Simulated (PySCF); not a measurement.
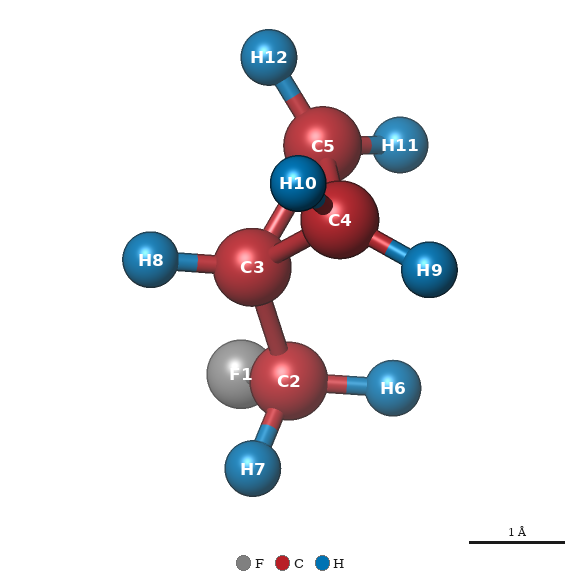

Orthographic view. Depth is shown by fading: the farther an atom, the more it takes the colour of the background. The computed structure is the end point of a PBE0-D3(BJ)/def2-SVP optimisation. No frequency run is at hand to confirm it as a minimum.

Give the geometry as a Z-matrix, atoms in numerical order, with these reference atoms: 2 to 1; 3 to 2, 1; 4 to 3, 2, 1; 5 to 4, 3, 2; 6 to 2, 1, 3; 7 to 2, 6, 1; 8 to 3, 2, 7; 9 to 4, 5, 3; 10 to 4, 9, 5; 11 to 5, 4, 10; 12 to 5, 11, 3.

```
F  
C    1   1.374
C    2   1.495   1   111.0
C    3   1.501   2   119.3   1  -148.6
C    4   1.498   3    60.0   2   109.1
H    2   1.105   1   108.4   3  -121.0
H    2   1.104   6   108.1   1   117.0
H    3   1.095   2   114.2   7   -53.9
H    4   1.094   5   118.1   3   107.7
H    4   1.093   9   113.9   5  -146.3
H    5   1.094   4   118.2  10   145.0
H    5   1.093  11   114.2   3  -144.5
```

The PBE0-D3(BJ)/def2-SVP geometry optimisation behind this (12 atoms in its input) took 22 s of wall time on one thread of Arm Neoverse V2, with a peak memory of 0.43 GiB. The host was shared with other jobs, which can slow a run.
